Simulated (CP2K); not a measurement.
# C2H6Hg (dimethylmercury) at GFN1-xTB

What is the energy change on altering one bond length of C2H6Hg (dimethylmercury) at GFN1-xTB? 

The calculation is run with CP2K 2026.2.

3 further runs of the same task are left out: 3 set aside as unsound or not needed.

## Step 1: The system as given

C2H6Hg: 9 atoms, total charge 0, spin state singlet. As SMILES, `[CH3][Hg][CH3]`. Geometry: relaxed at PBE0-D4/def2-TZVP.

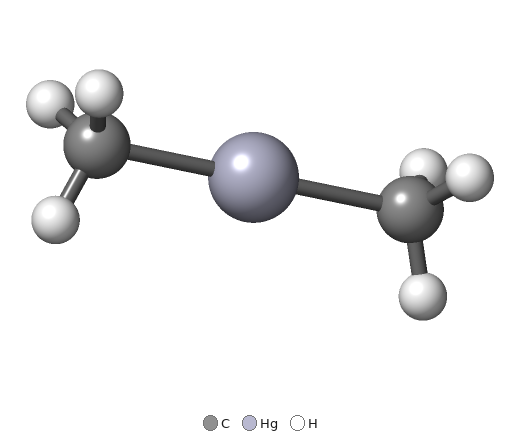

The structure, seen from a chosen angle (carbon grey, mercury light grey, hydrogen white).

## Step 2: A single-point energy at GFN1-xTB

File job.inp:

```
&GLOBAL
 PROJECT job
 RUN_TYPE ENERGY
 PRINT_LEVEL MEDIUM
&END GLOBAL

&FORCE_EVAL
 METHOD Quickstep
 &DFT
  &QS
   METHOD XTB
   EPS_DEFAULT 1.0E-10
   &XTB
    GFN_TYPE 1
    CHECK_ATOMIC_CHARGES F
   &END XTB
  &END QS
  &POISSON
   PERIODIC NONE
   POISSON_SOLVER ANALYTIC
  &END POISSON
  &SCF
   SCF_GUESS ATOMIC
   EPS_SCF 1.0E-07
   MAX_SCF 50
   &OT
    MINIMIZER DIIS
    PRECONDITIONER FULL_ALL
   &END OT
   &OUTER_SCF
    EPS_SCF 1.0E-07
    MAX_SCF 10
   &END OUTER_SCF
  &END SCF
  &PRINT
   &MOMENTS
    PERIODIC F
    REFERENCE COM
    MAX_MOMENT 1
   &END MOMENTS
   &MO_CUBES
    NLUMO 5
    NHOMO -1
    WRITE_CUBE F
   &END MO_CUBES
   &HIRSHFELD OFF
   &END HIRSHFELD
  &END PRINT
 &END DFT
 &SUBSYS
  &CELL
   ABC 14 14.7 14.2
   PERIODIC NONE
  &END CELL
  &COORD
   C     -1.045830     1.414420    -1.138450
   Hg     0.000010     0.000010     0.000000
   C      1.045840    -1.414420     1.138460
   H     -1.947040     0.970830    -1.566580
   H     -0.422980     1.785030    -1.955110
   H     -1.340990     2.263000    -0.517950
   H      0.592440    -2.402090     1.032790
   H      2.085790    -1.476060     0.811450
   H      1.032770    -1.140720     2.195410
  &END COORD
  &TOPOLOGY
   &CENTER_COORDINATES
   &END CENTER_COORDINATES
  &END TOPOLOGY
 &END SUBSYS
&END FORCE_EVAL
```

Started as:

```bash
OMP_NUM_THREADS=1 cp2k.psmp job.inp > job.out
```

What it wrote:

```text
CP2K| version string:                                       CP2K version 2026.2
[...]
 GLOBAL| Method name                                                        CP2K
[...]
 GLOBAL| Run type                                                         ENERGY
[...]
                             - Atoms:                                          9
[...]
                             - Spherical basis functions:                     24
[...]
 Number of electrons:                                                         16
[...]
     1 OT DIIS     0.15E+00    0.0     0.03229305        -8.2540687779 -8.25E+00
[...]
     8 OT DIIS     0.15E+00    0.0     0.00000008        -8.2701526595 -2.93E-11
  *** SCF run converged in     8 steps ***
[...]
 TB_DIPOLE| Moment [Debye]         -0.00000066       0.00001668      -0.00000995
 TB_DIPOLE| Derivative [a.u.]       0.00000000       0.00000000       0.00000000
[...]
 ENERGY| Total FORCE_EVAL ( QS ) energy [hartree]             -8.270152659536244
[...]
```

Run time: 0.3 s. Hardware: 1 thread of Arm Neoverse V2, shared host.

## Step 3: The distorted shape

File mol.inp:

```
&GLOBAL
   PROJECT mol
   RUN_TYPE ENERGY
   PRINT_LEVEL MEDIUM
&END GLOBAL

&FORCE_EVAL
   METHOD QS
   &DFT
      &QS
         METHOD XTB
         EPS_DEFAULT 1.0E-10
         &XTB
            GFN_TYPE 1
            CHECK_ATOMIC_CHARGES F
         &END XTB
      &END QS
      &POISSON
         PERIODIC NONE
         POISSON_SOLVER ANALYTIC
      &END POISSON
      &SCF
         SCF_GUESS ATOMIC
         EPS_SCF 1.0E-07
         MAX_SCF 50
         &OT
            MINIMIZER DIIS
            PRECONDITIONER FULL_ALL
         &END OT
         &OUTER_SCF
            EPS_SCF 1.0E-07
            MAX_SCF 10
         &END OUTER_SCF
      &END SCF
      &PRINT
         &MOMENTS
            PERIODIC F
            REFERENCE COM
            MAX_MOMENT 1
         &END MOMENTS
         &MO_CUBES
            NLUMO 5
            NHOMO -1
            WRITE_CUBE F
         &END MO_CUBES
         &HIRSHFELD OFF
         &END HIRSHFELD
      &END PRINT
   &END DFT
   &SUBSYS
      &CELL
         ABC 14 15.1 14.2
         PERIODIC NONE
      &END CELL
      &COORD
         C     -0.898260     0.990159    -1.448679
         Hg     0.147580    -0.424251    -0.310229
         C      1.193410    -1.838681     0.828231
         H     -1.799470     0.546569    -1.876809
         H     -0.275410     1.360769    -2.265339
         H     -1.340990     2.263000    -0.517950
         H      0.740010    -2.826351     0.722561
         H      2.233360    -1.900321     0.501221
         H      1.180340    -1.564981     1.885181
      &END COORD
      &TOPOLOGY
         &CENTER_COORDINATES
         &END CENTER_COORDINATES
      &END TOPOLOGY
   &END SUBSYS
&END FORCE_EVAL
```

Started as:

```bash
OMP_NUM_THREADS=1 cp2k.psmp -i mol.inp > mol.out 2>&1
```

What it wrote:

```text
CP2K| version string:                                       CP2K version 2026.2
[...]
 GLOBAL| Method name                                                        CP2K
[...]
 GLOBAL| Run type                                                         ENERGY
[...]
                             - Atoms:                                          9
[...]
                             - Spherical basis functions:                     24
[...]
 Number of electrons:                                                         16
[...]
     1 OT DIIS     0.15E+00    0.0     0.03223752        -8.1805665331 -8.18E+00
[...]
     9 OT DIIS     0.15E+00    0.0     0.00000002        -8.1962880474 -1.61E-12
  *** SCF run converged in     9 steps ***
[...]
 TB_DIPOLE| Moment [Debye]          0.10679607      -0.24534136      -0.09550526
 TB_DIPOLE| Derivative [a.u.]       0.00000000       0.00000000       0.00000000
[...]
 ENERGY| Total FORCE_EVAL ( QS ) energy [hartree]             -8.196288047378857
[...]
```

It took 0.32 s on 1 thread of Arm Neoverse V2, shared host.

## Step 4: Results

Level: GFN1-xTB.

```
                                                         quantity         value
                                        first shape: total energy   -8.27015 Eh
           first shape: dipole moment (from atomic charges alone)        0.00 D
                                         first shape: HOMO energy     -10.93 eV
                                   first shape: dispersion energy  -5.42 kJ/mol
                                    distorted shape: total energy   -8.19629 Eh
       distorted shape: dipole moment (from atomic charges alone)        0.28 D
                                     distorted shape: HOMO energy     -11.03 eV
                               distorted shape: dispersion energy  -6.03 kJ/mol
energy change with the C1–H6 bond stretched from 1.092 to 1.638 Å      2.010 eV
```

What this shows: One bond (distorted shape) is far stretched, which a spin-restricted single reference describes badly. With the C1–H6 bond stretched from 1.092 to 1.638 Å the energy rises by 2.01 eV (46 kcal/mol). The first shape isn't relaxed at this level, so the change isn't measured from a minimum. A restricted reference can't describe the breaking bond well at this length. The dipole (distorted shape) comes from point charges on the atoms alone, without atomic dipoles, so it is partial.
